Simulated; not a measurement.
```yaml
atoms:
  - { symbol: C, position_ang: [-1.8111, 0.6513, 0.2343] }
  - { symbol: C, position_ang: [1.0558, -0.3264, 1.5992] }
  - { symbol: C, position_ang: [0.3085, -1.2441, -1.5176] }
  - { symbol: O, position_ang: [0.9749, 1.7437, -0.7688] }
  - { symbol: Ti, position_ang: [0.1819, 0.2999, -0.1597] }
  - { symbol: H, position_ang: [-2.2246, -0.2382, 0.7431] }
  - { symbol: H, position_ang: [-1.9537, 1.5316, 0.8834] }
  - { symbol: H, position_ang: [-2.3622, 0.8088, -0.7091] }
  - { symbol: H, position_ang: [0.9371, 0.4325, 2.3915] }
  - { symbol: H, position_ang: [0.5555, -1.2580, 1.9197] }
  - { symbol: H, position_ang: [2.1308, -0.5282, 1.4560] }
  - { symbol: H, position_ang: [-0.3042, -2.0865, -1.1496] }
  - { symbol: H, position_ang: [1.3562, -1.5781, -1.6142] }
  - { symbol: H, position_ang: [-0.0594, -0.9360, -2.5106] }
  - { symbol: H, position_ang: [1.1928, 2.6771, -0.7680] }
```

Geometry: PBE0-D4/def2-SVP.

Computed with isolated molecule in a Gaussian basis; Kohn-Sham density functional theory, functional PBE0.

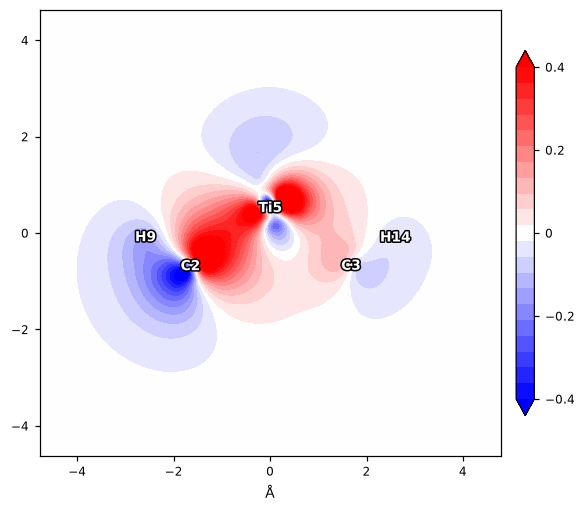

C₃H₁₀OTi. The HOMO−1 on the plane of atoms Ti5, C2 and H9 (values in Å⁻³ᐟ²; the overall sign is arbitrary).

Question: Where does this orbital lie, and at what energy?

Answer: Its weight (Hirshfeld) is mainly on Ti5 (about 30 %), C1 (about 30 %) and C2 (about 20 %). Its energy is −7.53 eV.

The run behind this (15 atoms in its input) took 8.7 s of wall time on 2 threads of Arm Neoverse V2. The command was `dft run input.yaml --threads 2 --pin off --max-ram 6090MiB --events-out events.jsonl --progress --plain --runs-dir runs`. The host was shared, and the program was a development build.
